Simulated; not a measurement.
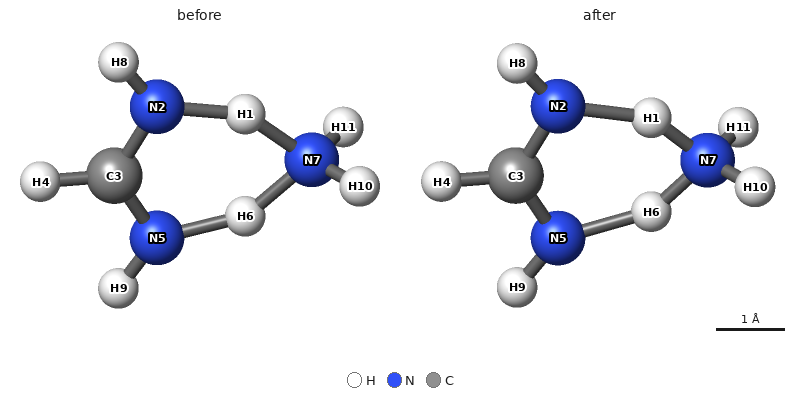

The structure of CH₇N₃ (coarse preliminary run) before (left) and after (right) a saddle-point search, at one scale.

Style: ball-and-stick. Shown at a tilt.

The reaction that was planned forms N5–H6, H1–N7 and breaks H1–N2, H6–N7 (atoms numbered from 1 in input order).

Level of theory: RKS PBE0-D4/def2-SVP.

Q: Summarise the run.

A: The largest moves after the best rigid fit, 0.12 Å, are those of H1 and H6. Largest moves by element: H 0.12 Å, N 0.06 Å, C 0.02 Å. Among the contacts that change: H1–N7 1.339 → 1.177 Å, H1–N2 1.342 → 1.434 Å. Bond angles that change, for instance: H1–N7–H6 83.8° → 88.6°, C3–N5–H9 116.1° → 114.0°. The search converged after 8 steps with a largest force component of 0.034 eV/Å and a curvature of −5.73 eV/Å² along the mode that it followed.

Run time: the run behind this (11 atoms in its input) needed 21 s of wall time on 4 threads (processor not recorded). The program was a development build.
